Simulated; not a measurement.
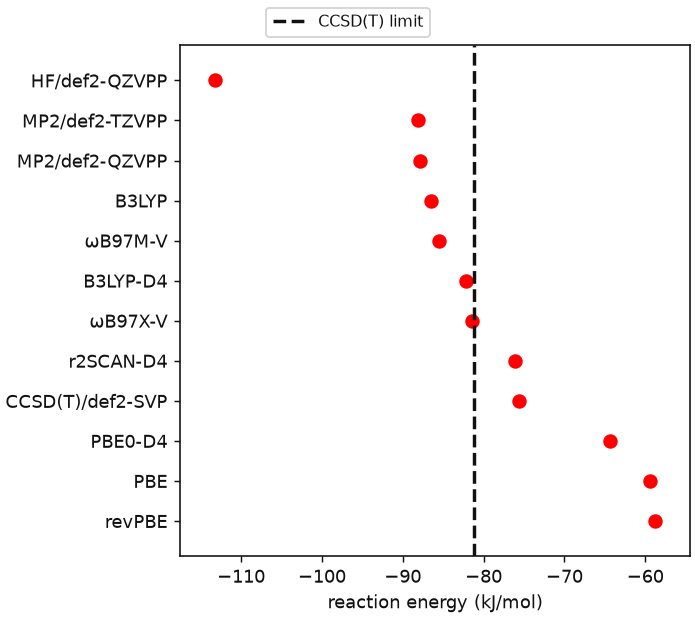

Electronic reaction energy of Si₂H₆Te ([SiH3][SiH2][TeH]) + BNH₄O (NBO) → BSiNH₆O (NBO[SiH3]) + SiH₄Te ([SiH3][TeH]) (SMILES in brackets) at several levels (functionals in def2-TZVPP unless a basis is named), isolated molecules at PBE0-D4 triple-zeta geometries, minima by their frequencies, no zero-point or thermal terms. The line is frozen-core CCSD(T) at the basis limit (MP2 extrapolated from triple and quadruple zeta, plus CCSD(T) less MP2 in a smaller set). No dispersion term is added to B3LYP, PBE and revPBE. The distance of MP2/def2-TZVPP, MP2/def2-QZVPP and CCSD(T)/def2-SVP to the limit includes basis error. Core potentials past Kr.

Question: Which level comes closest to the line (CCSD(T) limit), and which misses most?

Answer: Closest ωB97X-V (−81.4 kJ/mol), against −81.2 kJ/mol; farthest HF/def2-QZVPP (−113.2 kJ/mol).

Question: Give the values.

Answer:
| level | kJ/mol | less CCSD(T) limit |
| --- | --- | --- |
| HF/def2-QZVPP | −113.2 | −32.0 |
| MP2/def2-TZVPP | −88.2 | −6.9 |
| MP2/def2-QZVPP | −87.9 | −6.6 |
| B3LYP | −86.4 | −5.2 |
| ωB97M-V | −85.5 | −4.3 |
| B3LYP-D4 | −82.2 | −0.9 |
| ωB97X-V | −81.4 | −0.2 |
| r2SCAN-D4 | −76.1 | 5.1 |
| CCSD(T)/def2-SVP | −75.6 | 5.6 |
| PBE0-D4 | −64.3 | 16.9 |
| PBE | −59.4 | 21.8 |
| revPBE | −58.8 | 22.5 |
| CCSD(T) limit | −81.2 | 0.0 |

Known limits of this run: outer-core shells are correlated without core-valence functions, which makes the correlated values less sure; spin-orbit coupling is left out, and with Te it can shift these values; one conformer of each flexible molecule.
